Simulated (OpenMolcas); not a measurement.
# Run report: C2H4O2, single-point calculation

C2H4O2, SMILES CC(=O)O, computed with HF/ANO-RCC-VDZP, RHF, DKH2 (OpenMolcas 26.06).

The geometry comes from this level: PBE0-D4/def2-TZVP.

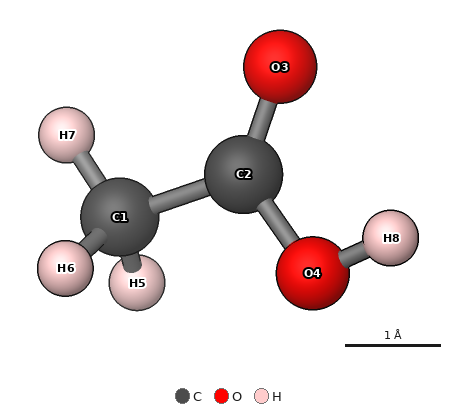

**Figure 1.** The structure as given in the input (ball-and-stick view, seen at a tilt; atoms are numbered from 1 in the order of the input). Bond lengths as drawn: C–C 1.50 Å, C–H 1.09 Å, C–O 1.20 to 1.35 Å and H–O 0.97 Å.

Input:
```
* C2H4O2 Hartree-Fock
>>> EXPORT MOLCAS_PRINT=2

&GATEWAY
  Coord
  8
  bohr
  C     -0.02740103     1.75763427    -0.45126660
  C      0.55274489    -0.89648607     0.32578878
  O      2.59516089    -1.70245427     0.89270662
  O     -1.53521350    -2.35063033     0.32465495
  H     -0.85680182     1.76594906    -2.34004786
  H     -1.42069610     2.57191726     0.83355819
  H      1.69508433     2.87502933    -0.42896783
  H     -1.00287765    -4.02114822     0.84319580
  Basis
  ANO-RCC-VDZP
  Group
  NoSym
  RICD

&SEWARD

&SCF
  PrOrbitals
  1 1
```

Launch command:
```bash
export MOLCAS_MEM=1860
pymolcas step1.inp > step1.log
```

The program's output:
```
--- Start Module: gateway ---

                                              &GATEWAY

                       available to each process: 1.9 GB of memory, 1 thread

++    Symmetry information:
      ---------------------

                    Character Table for C1

                             E
                    a        1  x, y, xy, Rz, z, xz, Ry, yz, Rx, I
--

++    Basis set information:
      ----------------------

      Basis set label: C.ANO-RCC...3S2P1D.

      Electronic valence basis set:
      ------------------
      Associated Effective Charge   6.000000 au
      Associated Actual Charge      6.000000 au
      Nuclear Model: Point charge

      Shell  nPrim  nBasis  Cartesian Spherical Contaminant
         s      14       3        X
         p       9       2        X
         d       4       1                 X

      Basis set label: O.ANO-RCC...3S2P1D.

      Electronic valence basis set:
      ------------------
      Associated Effective Charge   8.000000 au
      Associated Actual Charge      8.000000 au
      Nuclear Model: Point charge

      Shell  nPrim  nBasis  Cartesian Spherical Contaminant
         s      14       3        X
         p       9       2        X
         d       4       1                 X

      Basis set label: H.ANO-RCC...2S1P.

      Electronic valence basis set:
      ------------------
      Associated Effective Charge   1.000000 au
      Associated Actual Charge      1.000000 au
      Nuclear Model: Point charge

      Shell  nPrim  nBasis  Cartesian Spherical Contaminant
         s       8       2        X
         p       4       1        X
--

++    Molecular structure info:
      -------------------------

                    ************************************************
                    **** Cartesian Coordinates / bohr, angstrom ****
                    ************************************************

     Center  Label                x              y              z                     x              y              z
        1      C1              -0.027401       1.757634      -0.451267             -0.014500       0.930100      -0.238800
        2      C2               0.552745      -0.896486       0.325789              0.292500      -0.474400       0.172400
        3      O3               2.595161      -1.702454       0.892707              1.373300      -0.900900       0.472400
        4      O4              -1.535214      -2.350630       0.324655             -0.812400      -1.243900       0.171800
        5      H5              -0.856802       1.765949      -2.340048             -0.453400       0.934500      -1.238300
        6      H6              -1.420696       2.571917       0.833558             -0.751800       1.361000       0.441100
        7      H7               1.695084       2.875029      -0.428968              0.897000       1.521400      -0.227000
        8      H8              -1.002878      -4.021148       0.843196             -0.530700      -2.127900       0.446200

                    ***************************************
                    *    InterNuclear Distances / bohr    *
                    ***************************************

               1 C1            2 C2            3 O3            4 O4            5 H5            6 H6
    1 C1       0.000000
    2 C2       2.825728        0.000000
    3 O3       4.544921        2.267696        0.000000
    4 O4       4.444479        2.544427        4.219337        0.000000
    5 H5       2.062879        4.022694        5.864859        4.950466        0.000000
    6 H6       2.062790        4.022701        5.865224        4.950108        3.322550        0.000000
    7 H7       2.053296        4.012347        4.848744        6.189531        3.375561        3.375491
    8 H8       6.001793        3.528624        4.280733        1.828359        6.606427        6.606298

               7 H7            8 H8
    7 H7       0.000000
    8 H8       7.513632        0.000000

                    *******************************************
                    *    InterNuclear Distances / angstrom    *
                    *******************************************

               1 C1            2 C2            3 O3            4 O4            5 H5            6 H6
    1 C1       0.000000
    2 C2       1.495311        0.000000
    3 O3       2.405069        1.200013        0.000000
    4 O4       2.351917        1.346453        2.232777        0.000000
    5 H5       1.091629        2.128718        3.103550        2.619674        0.000000
    6 H6       1.091581        2.128722        3.103743        2.619484        1.758218        0.000000
    7 H7       1.086557        2.123242        2.565845        3.275359        1.786270        1.786233
    8 H8       3.176012        1.867267        2.265266        0.967526        3.495970        3.495903

               7 H7            8 H8
    7 H7       0.000000
    8 H8       3.976043        0.000000

                    **************************************
                    *    Valence Bond Angles / degree    *
                    **************************************
                          Atom centers                 Phi
                      2 C2       1 C1       5 H5       109.76
                      2 C2       1 C1       6 H6       109.77
                      2 C2       1 C1       7 H7       109.63
                      5 H5       1 C1       6 H6       107.29
                      5 H5       1 C1       7 H7       110.18
                      6 H6       1 C1       7 H7       110.18
                      1 C1       2 C2       3 O3       125.98
                      1 C1       2 C2       4 O4       111.60
                      3 O3       2 C2       4 O4       122.42
                      2 C2       4 O4       8 H8       106.45

           ***************************************************************
           *              Valence Dihedral Angles / degree               *
           ***************************************************************
                    Atom centers                       Phi1     Phi2     Theta
           3 O3       2 C2       1 C1       5 H5        125.98   109.76   121.14
           3 O3       2 C2       1 C1       6 H6        125.98   109.77  -121.18
           3 O3       2 C2       1 C1       7 H7        125.98   109.63    -0.02
           4 O4       2 C2       1 C1       5 H5        111.60   109.76   -58.86
           4 O4       2 C2       1 C1       6 H6        111.60   109.77    58.83
           4 O4       2 C2       1 C1       7 H7        111.60   109.63   179.99
           1 C1       2 C2       4 O4       8 H8        111.60   106.45   179.99
           3 O3       2 C2       4 O4       8 H8        122.42   106.45    -0.00
--

            Nuclear Potential Energy            121.69525661 au

--- Stop Module: gateway /rc=_RC_ALL_IS_WELL_ ---

--- Start Module: seward ---

                                              &SEWARD

                       available to each process: 1.9 GB of memory, 1 thread

               SEWARD will generate:
                  Multipole Moment integrals up to order  2
                  Kinetic Energy integrals
                  Nuclear Attraction integrals (point charge)
                  One-Electron Hamiltonian integrals
                  Velocity integrals
                  Relativistic Douglas-Kroll-Hess integrals:
                    - Parametrization         : EXP
                    - DKH order of Hamiltonian: 2
                    - DKH order of Properties : 0
                         - multipole moment operators
                         - electric potential operators
                         - contact operators
                  Orbital angular momentum around (  0.3609  -0.8543   0.2810 )
                  Velocity quadrupole around (  0.3609  -0.8543   0.2810 )
                  Atomic mean-field integrals
                  RI decomposed two-electron repulsion integrals stored Cholesky style
                   - acCD auxiliary basis
                   - CD Threshold:   1.00E-04

                   Integrals are discarded if absolute value <: 1.00E-14
                   Integral cutoff threshold is set to       <: 1.00E-16

            Nuclear Potential Energy            121.69525661 au

      Basis set specifications :
      Symmetry species         a
      Basis functions           76

--- Stop Module: seward /rc=_RC_ALL_IS_WELL_ ---
--- Module seward spent 2 seconds ---

--- Start Module: scf ---

                                                &SCF

                       available to each process: 1.9 GB of memory, 1 thread

++    Input section:
      --------------

      Header of the integral files:

      Cartesian coordinates in angstrom:
      -----------------------------------------------------
      No.  Label        X            Y            Z
      -----------------------------------------------------
       1   C1        -0.01450000   0.93010000  -0.23880000
       2   C2         0.29250000  -0.47440000   0.17240000
       3   O3         1.37330000  -0.90090000   0.47240000
       4   O4        -0.81240000  -1.24390000   0.17180000
       5   H5        -0.45340000   0.93450000  -1.23830000
       6   H6        -0.75180000   1.36100000   0.44110000
       7   H7         0.89700000   1.52140000  -0.22700000
       8   H8        -0.53070000  -2.12790000   0.44620000
      -----------------------------------------------------
      Nuclear repulsion energy =  121.69525661
--

++    Orbital specifications:
      -----------------------

      Symmetry species               1
                                     a
      Frozen orbitals                0
      Occupied orbitals             16
      Secondary orbitals            60
      Deleted orbitals               0
      Total number of orbitals      76
      Number of basis functions     76
--

      Molecular charge                           0.000

++    Optimization specifications:
      ----------------------------

      SCF Algorithm: LK-RI/DF
      LK screening threshold:                     4.50E-02
      Local-Exchange (LK) algorithm.
       - the density matrix is decomposed
      The actual AO density is used
      Number of density matrices in core                 5
      Maximum number of NDDO SCF iterations            400
      Maximum number of HF SCF iterations              400
      Threshold for SCF energy change             1.00E-09
      Threshold for density matrix                1.00E-04
      Threshold for Fock matrix                   1.50E-04
      Threshold for linear dependence             1.00E-09
      Threshold at which DIIS is turned on        1.50E-01
      Maximum depth in the DIIS procedure                5
      Maximum depth in the BFGS Hessian update          30
      Threshold at which QNR/C2DIIS is turned on  7.50E-02
      Threshold for Norm(delta) (QNR/C2DIIS)      1.00E-03
      All orbitals punched on: SCFORB
--

      Input vectors read from INPORB
      Orbital file label: *Guess orbitals

++ Convergence information
                                   SCF        iterations: Energy and convergence statistics

Iter     Tot. SCF        One-elec.       Two-elec.     Energy      Max Dij or  Max Fij      DNorm      TNorm      AccCon     Time
         Energy          Energy          Energy        Change      Delta Norm                                                in Sec.
   1  -227.385403466  -549.455300730   200.374640652   0.00E+00    4.25E-01*   1.47E-01*    7.66E+00   1.10E+02   None         0.
   2  -227.839409587  -553.614836458   204.080170259  -4.54E-01*   3.33E-01*   1.27E-01*    7.57E+00   1.12E+02   EDIIS        0.
   3  -227.932803584  -552.856495943   203.228435747  -9.34E-02*   6.12E-02*   6.26E-02*    7.52E+00   1.11E+02   EDIIS        0.
   4  -228.028066539  -552.756363698   203.033040547  -9.53E-02*   1.01E-02*   1.44E-02*    7.56E+00   1.11E+02   c2DIIS       0.
   5  -228.034540110  -552.938322053   203.208525332  -6.47E-03*   1.12E-02*   2.87E-03*    7.54E+00   1.11E+02   QNRc2DIIS    0.
   6  -228.034690811  -552.902095459   203.172148036  -1.51E-04*   4.49E-03*   1.99E-03*    7.54E+00   1.11E+02   QNRc2DIIS    0.
   7  -228.034775271  -552.900088500   203.170056616  -8.45E-05*   1.54E-03*   3.45E-04*    7.54E+00   1.11E+02   QNRc2DIIS    0.
   8  -228.034778887  -552.911980908   203.181945409  -3.62E-06*   4.76E-04    2.49E-04*    7.54E+00   1.11E+02   QNRc2DIIS    0.
   9  -228.034779506  -552.909594595   203.179558477  -6.19E-07*   1.44E-04    3.06E-05     7.54E+00   1.11E+02   QNRc2DIIS    0.
  10  -228.034779543  -552.907523904   203.177487749  -3.63E-08*   6.88E-05    2.67E-05     7.54E+00   1.11E+02   QNRc2DIIS    0.
  11  -228.034779552  -552.908458131   203.178421967  -9.62E-09*   1.83E-05    5.24E-06     7.54E+00   1.11E+02   QNRc2DIIS    0.
  12  -228.034779553  -552.908540510   203.178504345  -5.85E-10    8.62E-06    1.72E-06     7.54E+00   1.11E+02   QNRc2DIIS    0.

       Convergence after  12 Iterations
--

 *****************************************************************************************************************************
 *                                             SCF/KS-DFT Program, Final results                                             *
 *                                                       Final Results                                                       *
 *****************************************************************************************************************************

::    Total SCF energy                               -228.0347795527
      One-electron energy                            -552.9085405101
      Two-electron energy                             203.1785043454
      Nuclear repulsion energy                        121.6952566120
      Kinetic energy (interpolated)                   229.0782416814
      Virial theorem                                    0.9954449531
      Total spin, S(S+1)                                0.0000000000
      Total spin, S                                     0.0000000000
      Max non-diagonal density matrix element           0.0000094327
      Max non-diagonal Fock matrix element              0.0000014336

      All orbitals with orbital energies smaller than  E(LUMO)+0.5 are printed

++    Molecular orbitals:
      -------------------

      Title: SCF orbitals

      Molecular orbitals for symmetry species 1: a

          Orbital            1         2         3         4         5         6         7         8         9        10
          Energy          -20.6217  -20.5635  -11.3919  -11.2478   -1.4768   -1.3716   -1.0329   -0.8313   -0.7124   -0.6883
          Occ. No.          2.0000    2.0000    2.0000    2.0000    2.0000    2.0000    2.0000    2.0000    2.0000    2.0000

          Orbital           11        12        13        14        15        16        17        18        19        20
          Energy           -0.6568   -0.5904   -0.5776   -0.5649   -0.4886   -0.4595    0.0812    0.1204    0.1533    0.1835
          Occ. No.          2.0000    2.0000    2.0000    2.0000    2.0000    2.0000    0.0000    0.0000    0.0000    0.0000

          Orbital           21        22        23        24        25        26        27
          Energy            0.2144    0.3614    0.3838    0.4426    0.5040    0.5228    0.5568
          Occ. No.          0.0000    0.0000    0.0000    0.0000    0.0000    0.0000    0.0000

--

++    Molecular charges:
      ------------------

      Mulliken charges per centre and basis function type
      ---------------------------------------------------

                C1      C2      O3      O4      H5      H6      H7      H8
      1s       1.9985  1.9992  2.0005  2.0003  0.9718  0.9718  0.9719  0.7538
      2s       0.8529  0.9494  1.8167  1.7274  0.0107  0.0107  0.0110  0.0253
      2px      1.0180  0.6120  1.4372  1.5812  0.0157  0.0220  0.0280  0.0250
      2pz      1.0163  0.6407  1.4553  1.7938  0.0295  0.0206  0.0109  0.0332
      2py      0.9306  0.7695  1.7683  1.2556  0.0096  0.0123  0.0139  0.0476
      3s      -0.0274  0.0184 -0.0047 -0.0151  0.0000  0.0000  0.0000  0.0000
      3px     -0.0143  0.0642 -0.0007 -0.0049  0.0000  0.0000  0.0000  0.0000
      3pz     -0.0144 -0.0101 -0.0039 -0.0107  0.0000  0.0000  0.0000  0.0000
      3py     -0.0181 -0.0017 -0.0104 -0.0278  0.0000  0.0000  0.0000  0.0000
      3d2+     0.0173  0.0935  0.0100  0.0090  0.0000  0.0000  0.0000  0.0000
      3d1+     0.0161  0.0732  0.0120  0.0052  0.0000  0.0000  0.0000  0.0000
      3d0      0.0158  0.0201  0.0045  0.0039  0.0000  0.0000  0.0000  0.0000
      3d1-     0.0099  0.0325  0.0020  0.0026  0.0000  0.0000  0.0000  0.0000
      3d2-     0.0195  0.0951  0.0098  0.0111  0.0000  0.0000  0.0000  0.0000
      Total    5.8207  5.3562  8.4966  8.3315  1.0373  1.0373  1.0356  0.8848

      N-E      0.1793  0.6438 -0.4966 -0.3315 -0.0373 -0.0373 -0.0356  0.1152

      Total electronic charge=   32.000000

      Total            charge=   -0.000000
--

++    Static properties:
      ------------------

      LoProp Charges per center

                   C1       C2       O3       O4       H5       H6       H7       H8
      Nuclear      6.0000   6.0000   8.0000   8.0000   1.0000   1.0000   1.0000   1.0000
      Electronic  -6.3200  -5.3647  -8.5329  -8.5138  -0.8752  -0.8752  -0.8763  -0.6418

      Total       -0.3200   0.6353  -0.5329  -0.5138   0.1248   0.1248   0.1237   0.3582
--

++    Natural Bond Order analysis
      ---------------------------
      Based on LoProp computed density
      -------------------------------------------------------------------------------------
      Atom A       Atom B       Bond Order
        C1           C2             0.775
      -------------------------------------------------------------------------------------
      NBO located      1.551 electrons involved in    1 bonds.
      NBO located      0.984 non-bonded electrons on atom C1
      NBO located      0.990 non-bonded electrons on atom C2
      NBO located      0.998 non-bonded electrons on atom O3
      NBO located      0.999 non-bonded electrons on atom O4
      NBO located      1.015 non-bonded electrons on atom O4
      The remaining   12.123 electrons are to be considered as diffuse
--

++    Molecular properties:
      ---------------------

      Charge (e):
                      =   -0.0000
      Dipole Moment (debye):
      Origin of the operator (angstrom)=    0.1910   -0.4521    0.1487
                   X= -1.7629E+00               Y=  8.2568E-01               Z= -5.2252E-01           Total=  2.0156E+00
      Quadrupole Moment (debye*angstrom):
      Origin of the operator (angstrom)=    0.1910   -0.4521    0.1487
                  XX= -2.9273E+01              XY=  1.2835E+00              XZ= -1.3636E+00              YY= -1.8898E+01
                  YZ= -9.2102E-01              ZZ= -2.3431E+01
      In traceless form (debye*angstrom)
                  XX= -8.1084E+00              XY=  1.9253E+00              XZ= -2.0454E+00              YY=  7.4532E+00
                  YZ= -1.3815E+00              ZZ=  6.5519E-01
--

--- Stop Module: scf /rc=_RC_ALL_IS_WELL_ ---
--- Module scf spent 2 seconds ---

.##################.
.# Happy landing! #.
.##################.

    Timing: Wall=5.42 User=4.64 System=0.69
```

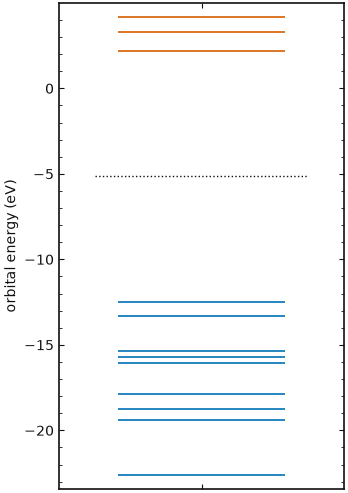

**Figure 2.** Orbital energies near the frontier; the dotted line parts filled from empty levels, and levels within 0.02 eV of each other stand side by side. Highest filled −12.50 eV, lowest empty 2.21 eV, 14.71 eV apart.

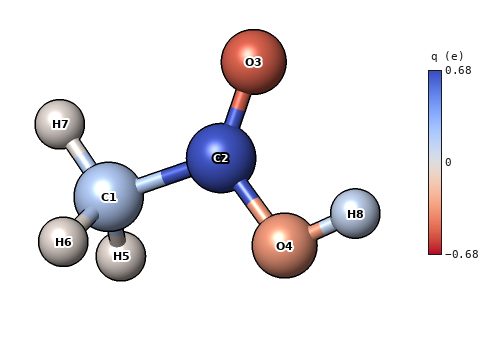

**Figure 3.** Mulliken charges, as the colour of each atom (ball-and-stick view, seen at a tilt; atoms are numbered from 1 in the order of the input). By element: C +0.18 to +0.64, O −0.50 to −0.33 and H −0.04 to +0.12 e.

Key numbers:

```csv
quantity,value
outcome,converged
total energy,−228.034780 hartree
basis functions,76
HOMO,−12.50 eV
LUMO,2.21 eV
dipole moment,2.02 debye
hardware,"1 thread of AMD EPYC (Zen 3), 192 GiB of memory available, shared host"
wall time,5.7 s
peak memory,0.079 GiB
```
